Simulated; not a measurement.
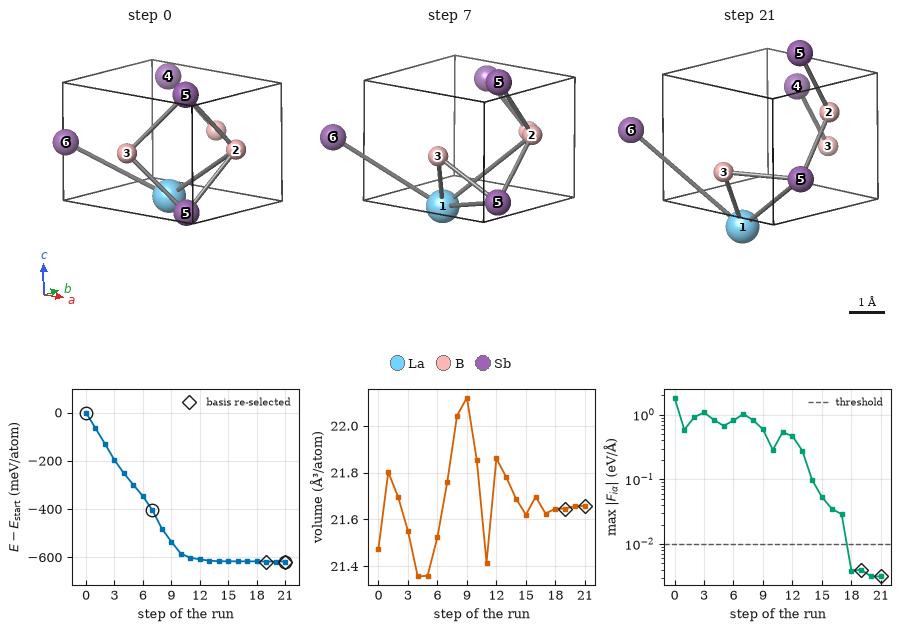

Frames of a relaxation of solid LaB2Sb3 (built on the CeAl2Cu3-65 type type), marked on the history of the run. A ball-and-stick model of the cell of the calculation, seen slightly off an axis.

Case: shaken.

All numbers below come from DFT, PBEsol, plane waves, PAW. (plane-wave cutoff 420 eV; k-point mesh 4 × 4 × 6; occupations fermi dirac; smearing width 0.05 eV; no spin polarisation; cell and atoms relaxed; force threshold 0.01 eV/Å; at most 120 steps)

**Describe the path.**

Over 19 accepted moves (21 points after the start) the energy falls by 617 meV per atom. The largest force component goes from 1.8 to 0.0032 eV/Å. Pressure: 2.34 GPa at the start and 0.00 GPa at the end. The SCF was repeated twice at an unchanged geometry on a basis and grid sized afresh for the cell, which shifted the energy by 0.6 meV per atom at most. Sb5 moves most relative to the cell: 1.24 Å along [1 1 2]. By element the largest moves are Sb 1.24 Å, La 1.22 Å, B 1.03 Å. The volume changes by +0.9 %, with a 6.684 → 6.013 Å (−10.0 %), b 6.654 → 6.911 Å (+3.9 %), c 3.451 → 3.683 Å (+6.7 %), α 91.0° → 89.6°, β 90.2° → 91.6°, γ 122.9° → 121.9°. Among the contacts that change: La1–Sb5 5.305 → 3.495 Å, B3–Sb5 2.464 → 4.216 Å, Sb4–Sb6 4.742 → 3.020 Å, Sb5–Sb6 3.112 → 4.311 Å. Bond angles that change, for instance: Sb4–B3–Sb5 173.5° → 108.1°, La1–Sb5–B2 68.9° → 127.4°, Sb4–B2–Sb5 166.0° → 107.5°. The space group stays P1 (No. 1). The run took 2.3 min on 2 threads of Intel(R) Xeon(R) 6975P-C (Granite Rapids), with other jobs on the host, peak memory 0.58 GiB. Energy changes below include the shifts from bases selected anew. From step 0 to 7: Sb6 moves most (1.05 Å), volume +1.3 %, energy −404 meV per atom. From step 7 to 21: Sb5 moves most (0.75 Å), volume −0.5 %, energy −213 meV per atom.

```
step  E − E(0), meV/atom  largest force component, eV/Å  pressure, GPa  volume, Å³/atom                      note
   0                0.00                         1.8360           2.34           21.474                          
   1              -64.73                         0.5851          -0.37           21.802                          
   2             -129.38                         0.9162          -0.87           21.696                          
   3             -196.68                         1.0837          -0.54           21.551                          
   4             -251.68                         0.8350           0.47           21.356                          
   5             -299.56                         0.6728           0.41           21.359                          
   6             -346.39                         0.8153          -0.11           21.524                          
   7             -404.16                         1.0276           0.48           21.759                          
   8             -480.99                         0.8247          -0.14           22.044                          
   9             -535.07                         0.5933          -0.25           22.121                          
  10             -584.57                         0.2856           0.46           21.856                          
  11             -601.83                         0.5371           1.44           21.416                          
  12             -608.31                         0.4669          -0.29           21.860                          
  13             -613.81                         0.2783          -0.62           21.781                          
  14             -616.32                         0.0980          -0.03           21.689                          
  15             -616.57                         0.0533           0.05           21.620                          
  16             -616.63                         0.0351          -0.17           21.697                          
  17             -616.68                         0.0289           0.04           21.625                          
  18             -616.73                         0.0038           0.00           21.646                          
  19             -617.32                         0.0040           0.03           21.646  same geometry, new basis
  20             -617.32                         0.0032           0.00           21.657                          
  21             -617.32                         0.0032           0.00           21.657  same geometry, new basis
```
